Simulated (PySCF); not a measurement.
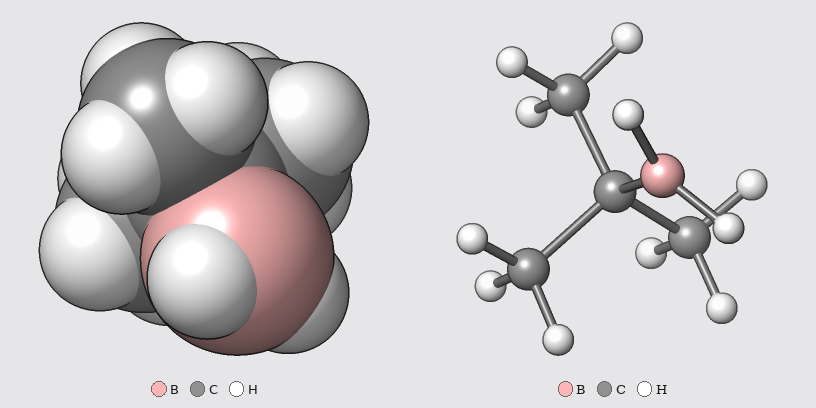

Two views of one molecule.

The geometry was computed by an optimisation with GFN2-xTB. No frequency run is at hand to confirm it as a minimum.

Identify the structure.

It has 16 atoms: 4 carbon, 11 hydrogen and 1 boron (C₄H₁₁B). Its SMILES string is `BC(C)(C)C`. It has no ring. Among its groups: B–H bond. Coordination: 1 B trigonal planar; 4 C tetrahedral.

The parts below concern this one geometry. Atoms keep their numbers from picture to picture.

### Geometry

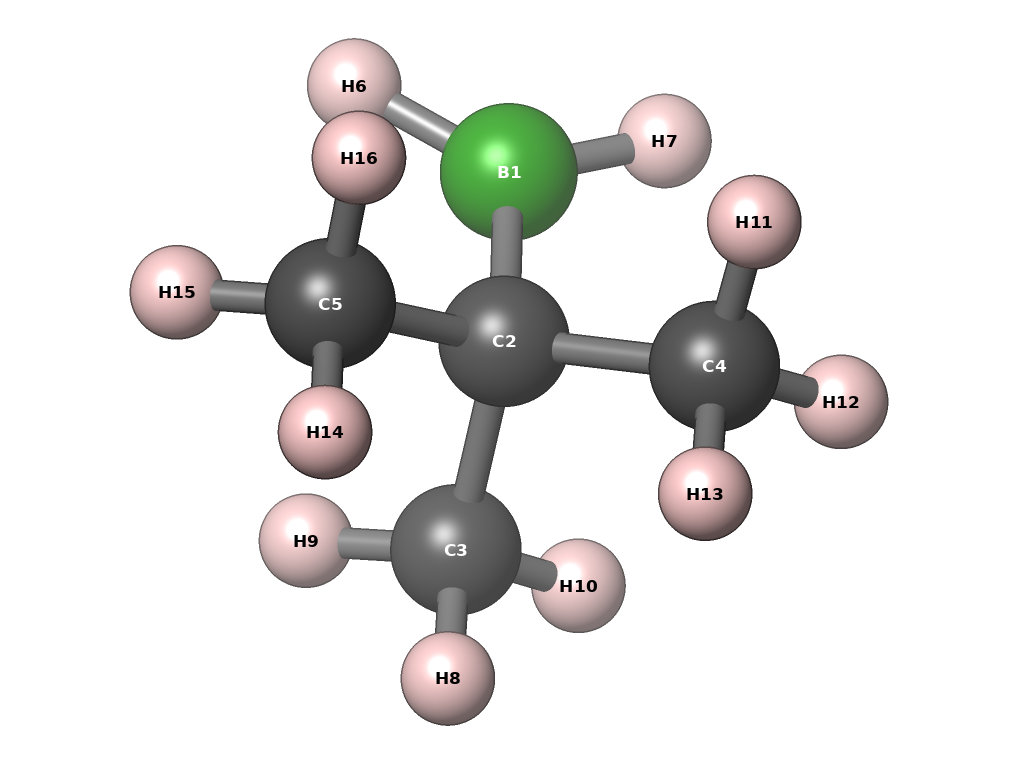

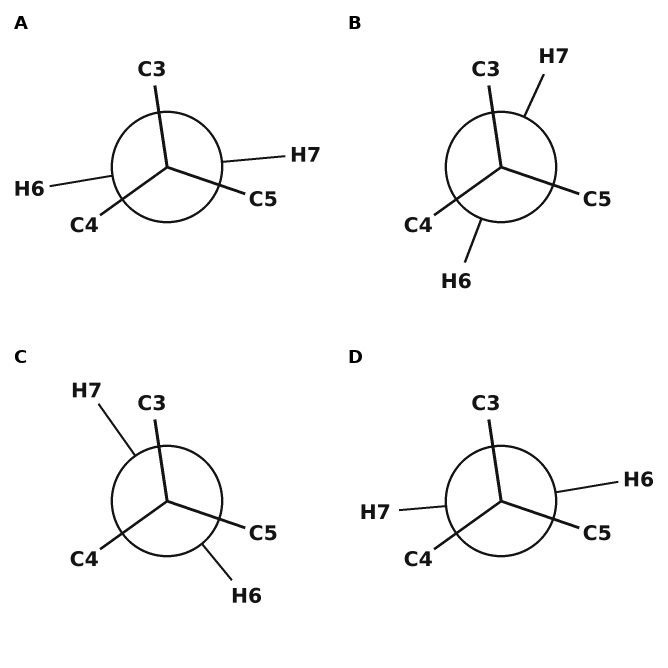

Distant atoms are faded towards the background colour. Bonds that would overlap in a projection are set slightly apart. No frequency run is at hand to confirm it as a minimum.

**Which Newman projection shows the view along C2–B1, with C2 in front?**

D. The torsion angle C3–C2–B1–H6 is 89°, about perpendicular.

### Spin–spin coupling

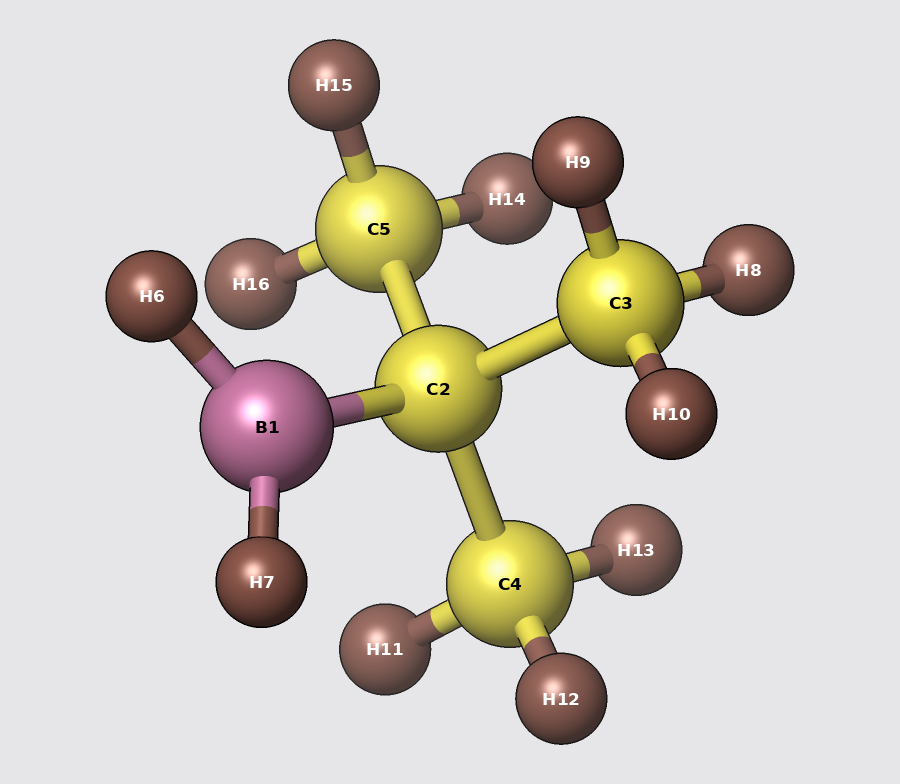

No frequency run is at hand to confirm it as a minimum. Method: B3LYP/pcJ-1 indirect spin-spin coupling, non-relativistic, gas phase (PySCF 2.14.0). Isotopes: 11B, 13C, 1H.

Give the spin–spin coupling constants of these pairs, with the number of bonds between them: B1/H7, B1/H6, B1/C2, B1/C5, B1/C3, B1/C4, B1/H10, B1/H16, B1/H9, B1/H11, B1/H8, B1/H15, B1/H13, B1/H14.

| pair | bonds apart | J (Hz) |
| --- | --- | --- |
| B1, H7 | 1 | 130.3 |
| B1, H6 | 1 | 130.4 |
| B1, C2 | 1 | 51.6 |
| B1, C5 | 2 | 1.4 |
| B1, C3 | 2 | 0.6 |
| B1, C4 | 2 | 1.4 |
| B1, H10 | 3 | 1.9 |
| B1, H16 | 3 | 1.7 |
| B1, H9 | 3 | 2.0 |
| B1, H11 | 3 | 1.8 |
| B1, H8 | 3 | 7.7 |
| B1, H15 | 3 | 2.3 |
| B1, H13 | 3 | 9.1 |
| B1, H14 | 3 | 9.1 |

### Electronic properties

No frequency run is at hand to confirm it as a minimum. Method: B3LYP/pcJ-1, gas phase (PySCF 2.14.0).

**Estimate the HOMO energy (Kohn–Sham orbital).**

−8.06 eV.

**Give the dipole moment at this level.**

0.44 D.

**Give the HOMO–LUMO gap at this level.**

6.50 eV.

### Quadrupole coupling

No frequency run is at hand to confirm it as a minimum. Electric field gradients from the ground-state density, B3LYP/pcJ-1 (PySCF 2.14.0), non-relativistic apart from any core potentials.

Give the largest field-gradient component, the quadrupole coupling constant and the asymmetry for 11B at B1 (Q = 40.59 mb), 2H at H6 (Q = 2.86 mb), 2H at H7 (Q = 2.86 mb), 2H at H8 (Q = 2.86 mb), 2H at H9 (Q = 2.86 mb).

| atom | V_zz (a.u.) | e²qQ/h (MHz) | η |
| --- | --- | --- | --- |
| B1 | 0.636 | 6.07 | 0.01 |
| H6 | 0.236 | 0.158 | 0.14 |
| H7 | 0.236 | 0.158 | 0.14 |
| H8 | 0.302 | 0.203 | 0.02 |
| H9 | 0.303 | 0.204 | 0.03 |

The geometry is semi-empirical. Around B such bond lengths and angles can be off by a tenth of an ångström or more and by several degrees, and values that hang on the shape move with them.

Cost: the B3LYP/pcJ-1 indirect spin-spin coupling run behind this (16 atoms in its input) took 57 s (wall time) on one thread of Arm Neoverse N1, with a peak memory of 0.9 GiB. The host was shared, so the time is rough.
